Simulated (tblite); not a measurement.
**C$_{5}$H$_{12}$GaNS: geometry relaxation (part 1 of 2)**

- system: C$_{5}$H$_{12}$GaNS, SMILES C=C(C)[S][GaH][N](C)C
- method: GFN2-xTB geometry optimisation, gas phase (tblite 0.8.0)

It belongs to a series of runs on one base structure; here: constitutional isomer.

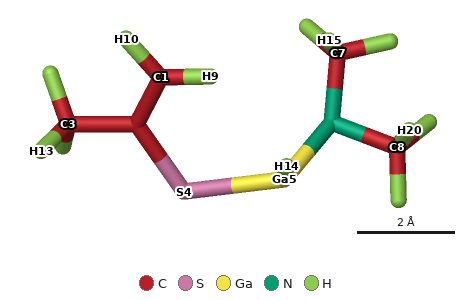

The starting structure (stick view, seen at a tilt; atoms are numbered from 1 in the order of the input). Sticks mark near contacts.

Key numbers:

| quantity | value |
| --- | --- |
| outcome | converged |
| total energy | −658.0568 eV |
| hardware | 1 CPU thread, shared host |
| wall time | 4.2 s |
| peak memory | 0.19 GiB |

The input:
```
{"job": {"kind": "relax", "xc": "GFN2-xTB", "basis": "xTB"}, "charge": 0, "multiplicity": 1}
C     -1.931100     0.418000     0.587000
C     -2.250200    -0.501400    -0.326100
C     -3.613300    -0.592500    -0.917100
S     -1.067700    -1.719000    -0.903000
Ga     0.884500    -1.360700     0.181200
N      1.824000     0.032500    -0.589900
C      1.774800     1.453800    -0.284000
C      3.205300    -0.371500    -0.249100
H     -0.950700     0.500100     1.040300
H     -2.762600     1.106800     0.857400
H     -4.097500     0.408500    -0.841900
H     -3.576400    -0.936200    -1.966500
H     -4.181700    -1.291000    -0.263400
H      0.750600    -1.287300     1.835600
H      1.458300     1.564400     0.771100
H      2.836000     1.823500    -0.301900
H      1.143000     2.015600    -0.995300
H      3.867200     0.302700    -0.843800
H      3.367700    -1.435800    -0.452500
H      3.314500    -0.119900     0.839500
```

The first line tells a small driver script what to run in tblite; the rest is the geometry in Å.

Run as:
```bash
OMP_NUM_THREADS=1 python <driver script> task.json out
```

What the program printed:
```
step      E/eV     max force
  0    -656.67250    2.001
  1    -656.87841    1.718
  2    -657.08267    1.372
  3    -657.20104    1.092
  4    -657.30635    0.877
  5    -657.37805    0.676
  6    -657.43561    0.634
  7    -657.46655    0.530
  8    -657.48532    0.310
  9    -657.49698    0.248
 10    -657.50859    0.306
 11    -657.52315    0.329
 12    -657.53711    0.265
 13    -657.54660    0.245
 14    -657.55288    0.181
 15    -657.55828    0.247
 16    -657.56378    0.213
 17    -657.56938    0.254
 18    -657.57468    0.250
 19    -657.57959    0.209
 20    -657.58390    0.222
 21    -657.58791    0.150
 22    -657.59269    0.255
 23    -657.59915    0.293
 24    -657.60820    0.331
 25    -657.62073    0.389
 26    -657.63715    0.310
 27    -657.65600    0.318
 28    -657.67374    0.346
 29    -657.68610    0.351
 30    -657.66068    0.911
 31    -657.69837    0.155
 32    -657.70218    0.140
 33    -657.71094    0.235
 34    -657.71394    0.168
 35    -657.71876    0.103
 36    -657.72103    0.095
 37    -657.72468    0.145
 38    -657.72777    0.167
 39    -657.73056    0.105
 40    -657.73206    0.177
 41    -657.73415    0.132
 42    -657.73654    0.103
 43    -657.73945    0.145
 44    -657.74162    0.138
 45    -657.74367    0.097
 46    -657.74538    0.083
 47    -657.74709    0.089
 48    -657.74878    0.105
 49    -657.75042    0.180
 50    -657.75162    0.107
 51    -657.75392    0.124
 52    -657.75673    0.136
 53    -657.76060    0.131
 54    -657.76492    0.138
 55    -657.76952    0.152
 56    -657.77340    0.167
 57    -657.77948    0.165
 58    -657.78336    0.172
 59    -657.78693    0.180
 60    -657.79058    0.136
 61    -657.79559    0.144
 62    -657.80029    0.122
 63    -657.80688    0.157
 64    -657.81188    0.241
 65    -657.81318    0.259
 66    -657.82081    0.198
 67    -657.82609    0.144
 68    -657.83504    0.154
 69    -657.84070    0.197
 70    -657.84627    0.220
 71    -657.85324    0.215
 72    -657.86034    0.185
 73    -657.86716    0.240
 74    -657.87222    0.154
 75    -657.87625    0.109
 76    -657.87888    0.095
 77    -657.88068    0.102
 78    -657.88266    0.111
 79    -657.88478    0.089
 80    -657.88700    0.110
 81    -657.88945    0.107
 82    -657.89200    0.129
 83    -657.89459    0.115
 84    -657.89670    0.093
 85    -657.89827    0.102
 86    -657.89944    0.096
 87    -657.90049    0.080
 88    -657.90165    0.085
 89    -657.90306    0.112
 90    -657.90478    0.134
 91    -657.90689    0.131
 92    -657.90983    0.142
 93    -657.91394    0.147
 94    -657.91880    0.120
 95    -657.92349    0.153
 96    -657.92788    0.171
 97    -657.93145    0.182
 98    -657.93550    0.153
 99    -657.94033    0.160
100    -657.94475    0.163
101    -657.94786    0.163
102    -657.95169    0.147
103    -657.95577    0.173
104    -657.96092    0.219
105    -657.96524    0.204
106    -657.96854    0.142
107    -657.97169    0.124
108    -657.97422    0.120
109    -657.97627    0.107
110    -657.97733    0.116
111    -657.97853    0.081
112    -657.97938    0.065
113    -657.98022    0.059
114    -657.98090    0.057
115    -657.98140    0.063
116    -657.98182    0.066
117    -657.98225    0.058
118    -657.98258    0.045
119    -657.98285    0.040
120    -657.98311    0.033
121    -657.98332    0.029
122    -657.98347    0.027
123    -657.98359    0.027
124    -657.98372    0.024
125    -657.98388    0.027
126    -657.98404    0.031
127    -657.98426    0.031
128    -657.98451    0.032
129    -657.98473    0.025
130    -657.98488    0.021
131    -657.98497    0.021
132    -657.98506    0.024
133    -657.98518    0.022
134    -657.98530    0.020
135    -657.98541    0.019
136    -657.98551    0.022
137    -657.98561    0.021
138    -657.98571    0.026
139    -657.98581    0.032
140    -657.98591    0.034
141    -657.98600    0.026
142    -657.98608    0.018
143    -657.98615    0.018
144    -657.98622    0.020
145    -657.98628    0.017
146    -657.98634    0.016
147    -657.98639    0.015
148    -657.98644    0.016
149    -657.98648    0.015
150    -657.98652    0.015
151    -657.98655    0.014
152    -657.98659    0.014
153    -657.98664    0.012
154    -657.98668    0.012
155    -657.98671    0.012
156    -657.98675    0.014
157    -657.98680    0.016
158    -657.98685    0.013
159    -657.98690    0.018
160    -657.98693    0.015
161    -657.98697    0.016
162    -657.98701    0.013
163    -657.98704    0.015
164    -657.98708    0.016
165    -657.98712    0.015
166    -657.98717    0.018
167    -657.98724    0.018
168    -657.98730    0.016
169    -657.98734    0.013
170    -657.98737    0.014
171    -657.98742    0.018
172    -657.98750    0.022
173    -657.98763    0.028
174    -657.98784    0.037
175    -657.98812    0.042
176    -657.98850    0.045
177    -657.98900    0.047
178    -657.98958    0.061
179    -657.99007    0.062
180    -657.98865    0.212
181    -657.99064    0.045
182    -657.99083    0.042
183    -657.99136    0.055
184    -657.99164    0.053
185    -657.99317    0.065
186    -657.99430    0.050
187    -657.99180    0.263
188    -657.99536    0.096
189    -657.99583    0.054
190    -657.99653    0.039
191    -657.99700    0.071
192    -657.99745    0.039
193    -657.99786    0.038
194    -657.99800    0.048
195    -657.99829    0.032
196    -657.99860    0.040
197    -657.99902    0.054
198    -657.99948    0.074
199    -658.00010    0.056
200    -658.00071    0.076
201    -658.00134    0.077
202    -658.00208    0.063
203    -658.00308    0.085
204    -658.00444    0.108
205    -658.00655    0.114
206    -658.00865    0.105
207    -658.00953    0.195
208    -658.01262    0.145
209    -658.01486    0.104
210    -658.01762    0.097
211    -658.01863    0.072
212    -658.01949    0.092
213    -658.02008    0.087
214    -658.02079    0.096
215    -658.02156    0.069
216    -658.02267    0.087
217    -658.02379    0.079
218    -658.02502    0.082
219    -658.02585    0.096
220    -658.02662    0.152
221    -658.02810    0.102
222    -658.02972    0.059
223    -658.03188    0.071
224    -658.03298    0.117
225    -658.03409    0.077
226    -658.03563    0.076
227    -658.03654    0.133
228    -658.03710    0.104
229    -658.03856    0.077
230    -658.03964    0.088
231    -658.04113    0.099
232    -658.04218    0.121
233    -658.04337    0.118
234    -658.04451    0.092
235    -658.04565    0.073
236    -658.04669    0.064
237    -658.04787    0.052
238    -658.04805    0.090
239    -658.04864    0.061
240    -658.04893    0.043
241    -658.04920    0.035
242    -658.04942    0.022
243    -658.04959    0.033
244    -658.04969    0.023
245    -658.04980    0.025
246    -658.04998    0.028
247    -658.05018    0.035
248    -658.05040    0.035
249    -658.05061    0.030
250    -658.05082    0.036
251    -658.05105    0.038
252    -658.05136    0.031
253    -658.05171    0.032
254    -658.05198    0.027
255    -658.05219    0.029
256    -658.05239    0.031
257    -658.05257    0.027
258    -658.05271    0.023
259    -658.05282    0.023
260    -658.05293    0.026
261    -658.05310    0.035
262    -658.05333    0.047
263    -658.05356    0.044
264    -658.05375    0.026
265    -658.05392    0.037
266    -658.05411    0.031
267    -658.05442    0.057
268    -658.05476    0.066
269    -658.05513    0.055
270    -658.05555    0.045
271    -658.05595    0.046
272    -658.05626    0.045
273    -658.05642    0.027
274    -658.05649    0.026
275    -658.05657    0.023
276    -658.05664    0.020
277    -658.05670    0.014
278    -658.05673    0.011
279    -658.05677    0.009
```

Trajectory as extended XYZ (Å, eV, eV/Å), 11 of the 280 frames kept, from step=0 to step=279:
```
20
Properties=species:S:1:pos:R:3:forces:R:3 step=0 energy=-656.67250
C    -1.9311    0.4180    0.5870   -1.1460   0.1580  -0.3430
C    -2.2502   -0.5014   -0.3261    0.9930   0.4750   0.5340
C    -3.6133   -0.5925   -0.9171   -0.4350   0.0590   0.2310
S    -1.0677   -1.7190   -0.9030   -0.4010  -0.5100  -0.4450
Ga    0.8845   -1.3607    0.1812   -1.7910   0.5330   0.7150
N     1.8240    0.0325   -0.5899    1.2790   0.0380  -0.8770
C     1.7748    1.4538   -0.2840    0.3580   0.2180   0.5610
C     3.2053   -0.3715   -0.2491   -0.1410   1.0670   0.2700
H    -0.9507    0.5001    1.0403   -0.2190   0.0950   0.0220
H    -2.7626    1.1068    0.8574    1.0710  -0.3900   0.0580
H    -4.0975    0.4085   -0.8419    0.2660  -0.7690  -0.2320
H    -3.5764   -0.9362   -1.9665   -0.1510   0.1050   0.7100
H    -4.1817   -1.2910   -0.2634    0.1370   0.2730  -0.7720
H     0.7506   -1.2873    1.8356    0.3140  -0.3420  -0.1390
H     1.4583    1.5644    0.7711   -0.1960   0.4890  -0.3520
H     2.8360    1.8235   -0.3019   -1.0470   0.1960  -0.2920
H     1.1430    2.0156   -0.9953    0.1840  -0.3470   0.5000
H     3.8672    0.3027   -0.8438    0.0880  -0.8650   0.3580
H     3.3677   -1.4358   -0.4525    0.1890   0.0770   0.0250
H     3.3145   -0.1199    0.8395    0.6490  -0.5590  -0.5310
20
Properties=species:S:1:pos:R:3:forces:R:3 step=28 energy=-657.67374
C    -2.0321    0.4765    0.5757   -0.0530  -0.0250  -0.1350
C    -2.3238   -0.4578   -0.3218   -0.0120  -0.1050  -0.0560
C    -3.6936   -0.6076   -0.9273    0.1040  -0.0260  -0.0070
S    -1.1615   -1.6904   -0.9337   -0.2400   0.2380   0.0760
Ga    0.6386   -1.1122    0.2813    0.0910   0.0850   0.0270
N     1.9969    0.0477   -0.4240   -0.2160  -0.0950   0.0580
C     1.8273    1.4928   -0.2666    0.0530  -0.0100   0.0010
C     3.3674   -0.3700   -0.1570   -0.0220   0.0610  -0.0750
H    -1.0493    0.5708    1.0464   -0.1790   0.0230  -0.0790
H    -2.7848    1.2010    0.8513    0.1030  -0.0530   0.0980
H    -4.2768    0.3114   -0.8442    0.1540  -0.1020   0.0670
H    -3.6115   -0.8826   -1.9768    0.0340   0.0260   0.0130
H    -4.2343   -1.4121   -0.4237    0.0880   0.0700  -0.0060
H     0.7562   -1.7267    1.7617    0.0200  -0.0060  -0.0710
H     1.8864    1.8307    0.7838    0.0240  -0.0310  -0.1860
H     2.6299    1.9946   -0.8264   -0.2300   0.0110   0.0350
H     0.8491    1.7851   -0.6815    0.2500  -0.0830   0.1130
H     4.0428    0.2173   -0.7779    0.1310   0.1640  -0.0930
H     3.4931   -1.4152   -0.4483   -0.1110  -0.1160   0.1120
H     3.6749   -0.2425    0.8865    0.0090  -0.0260   0.1050
20
Properties=species:S:1:pos:R:3:forces:R:3 step=56 energy=-657.77340
C    -2.1169    0.5475    0.6170   -0.0420   0.0010  -0.0080
C    -2.3372   -0.3436   -0.3374   -0.0100   0.0250  -0.0180
C    -3.6774   -0.6037   -0.9472   -0.0120  -0.0280  -0.0230
S    -1.0886   -1.3726   -1.0883   -0.0490  -0.0880  -0.0080
Ga    0.6382   -1.1469    0.3057    0.1240   0.0930   0.0610
N     1.9797    0.0420   -0.2015    0.0010   0.0020  -0.0470
C     1.8324    1.4809   -0.3297    0.0280   0.0710  -0.0040
C     3.3585   -0.3815   -0.0232   -0.0380   0.0280   0.0020
H    -1.1356    0.7166    1.0583   -0.0270  -0.0150  -0.0300
H    -2.9278    1.1567    0.9819    0.0300   0.0020   0.0750
H    -4.3864    0.1925   -0.7315    0.0650  -0.0100   0.0320
H    -3.5665   -0.7187   -2.0227   -0.0530   0.0430  -0.0310
H    -4.0673   -1.5443   -0.5596   -0.0340   0.0040   0.0060
H     0.9860   -2.0928    1.5236   -0.0640  -0.0600  -0.0830
H     2.2435    2.0139    0.5406   -0.0760  -0.0280   0.0140
H     2.3543    1.8672   -1.2170   -0.0780  -0.1360   0.0160
H     0.7637    1.7068   -0.4178    0.1000   0.0670  -0.0450
H     3.9761    0.0059   -0.8420    0.0130   0.0220   0.0540
H     3.3891   -1.4762   -0.0655    0.0490   0.0310   0.1210
H     3.7770   -0.0390    0.9338    0.0730  -0.0230  -0.0830
20
Properties=species:S:1:pos:R:3:forces:R:3 step=84 energy=-657.89670
C    -2.1259    0.4725    0.6741    0.0260  -0.0290   0.0280
C    -2.3901   -0.3294   -0.3455    0.0560  -0.0320  -0.0030
C    -3.7535   -0.5395   -0.9207    0.0220   0.0170   0.0220
S    -1.1552   -1.2722   -1.2295   -0.0160  -0.0050  -0.0170
Ga    0.6754   -1.2037    0.0710    0.0250  -0.0020   0.0360
N     2.0021    0.0871    0.0536    0.0030   0.0710   0.0180
C     1.8535    1.4418   -0.4441   -0.0150  -0.0620   0.0050
C     3.3938   -0.2922    0.2143   -0.0380  -0.0410   0.0010
H    -1.1227    0.6058    1.0720    0.0360  -0.0140  -0.0210
H    -2.9105    1.0311    1.1566   -0.0220   0.0020   0.0120
H    -4.4707    0.1354   -0.4660   -0.0450   0.0640   0.0290
H    -3.7285   -0.3752   -1.9955   -0.0140  -0.0020  -0.0190
H    -4.0769   -1.5648   -0.7483    0.0340  -0.0200  -0.0140
H     1.1042   -2.3858    1.0113   -0.0340   0.0080  -0.0160
H     2.2251    2.1634    0.2929    0.0100   0.0290   0.0170
H     2.4117    1.5886   -1.3749   -0.0140   0.0470  -0.0750
H     0.7948    1.6471   -0.6259   -0.0190  -0.0050  -0.0470
H     3.9037   -0.3351   -0.7582    0.0630   0.0020   0.0690
H     3.4336   -1.2782    0.6840    0.0110  -0.0730  -0.0340
H     3.9310    0.4141    0.8565   -0.0680   0.0440   0.0100
```

Hardware: one thread of Arm Neoverse N1. The machine was shared with other jobs.
